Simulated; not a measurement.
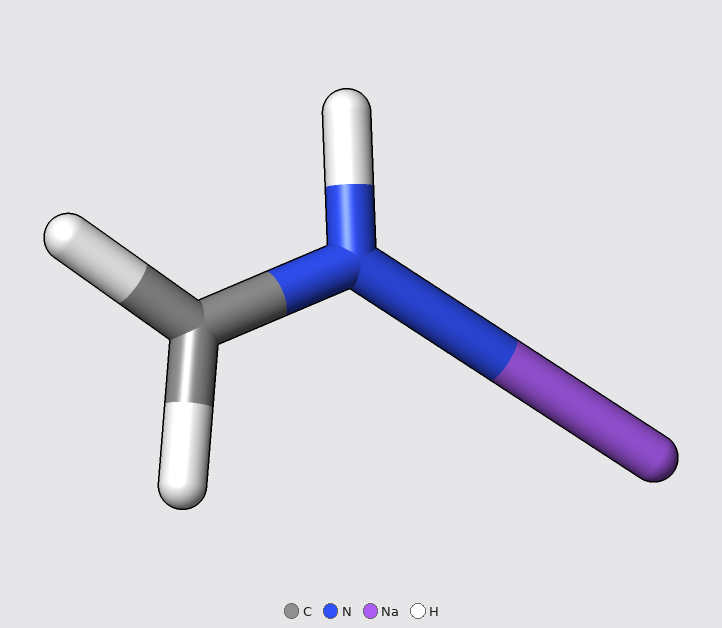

A stick model of a molecule. Every bond is drawn as one stick, whatever its order.

State: neutral, doublet. The geometry was computed by an optimisation with PBE0-D4/def2-TZVP. No frequency run is at hand to confirm it as a minimum.

> Give the formula.

CH3NNa, 6 atoms: 1 carbon, 3 hydrogen, 1 nitrogen and 1 sodium.

> Count the bonded pairs by element.

2 C–H, 1 C–N, 1 N–Na, 1 N–H. Sticks follow a distance rule.

> How many sets of symmetry-equivalent atoms are there?

6: 1 C, 1 N, 1 Na, 1 H, 1 H, 1 H.

The parts below concern this one geometry. Atoms keep their numbers from picture to picture.

**Electronic properties**

No frequency run is at hand to confirm it as a minimum. Level of theory: UHF-CCSD(T), frozen core/def2-TZVPP.

What does the calculation give?

- ⟨S²⟩ of the determinant: 0.751
- T1 diagnostic: 0.014

**Dipole moment**

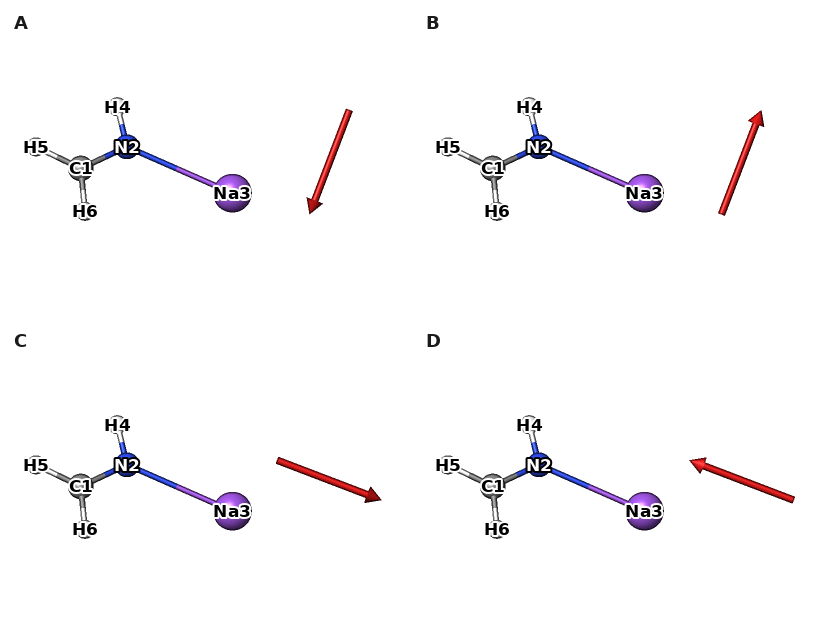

The same molecule four times, each with an arrow. No frequency run is at hand to confirm it as a minimum. Properties computed with UKS PBE0-D4/def2-TZVP.

> Which arrow points along the dipole moment, from the negative to the positive end?

D. The dipole moment is 5.36 D; it points from the side of Na3 to the side of H5 (the outermost atoms at the two ends).

**Charges**

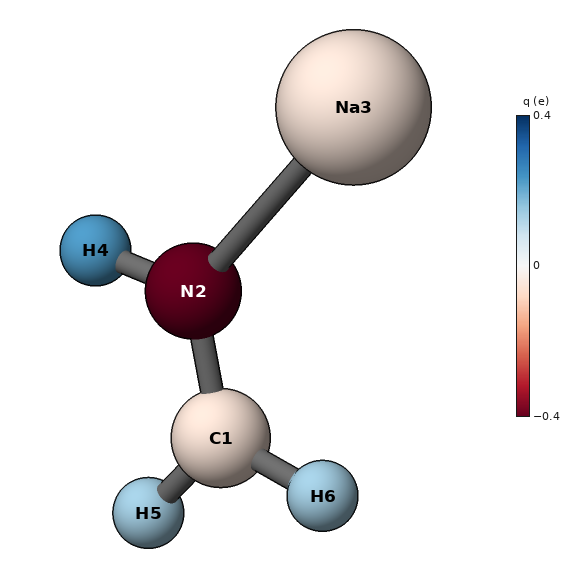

Atoms are coloured by their Mulliken charges. No frequency run is at hand to confirm it as a minimum. Level of theory: UKS PBE0-D4/def2-TZVP.

List the Mulliken charges.

```tsv
atom	value (e)
C1	−0.05
N2	−0.40
Na3	−0.05
H4	0.23
H5	0.13
H6	0.14
```

Mulliken values depend strongly on the basis set and can even reverse the polarity of a bond.

Wall-clock times with 6 atoms in the input: CCSD(T)/def2-TZVPP, 21 s; PBE0-D4/def2-TZVP, 21 s. They ran on 2 threads of Intel Xeon 6975P-C. Launch command: `dft run in.yaml --threads 2 --pin off --events-out ev --progress --plain --max-ram 4352MiB`. This isn't a like-for-like benchmark. The hosts were shared, and the program was a development build.
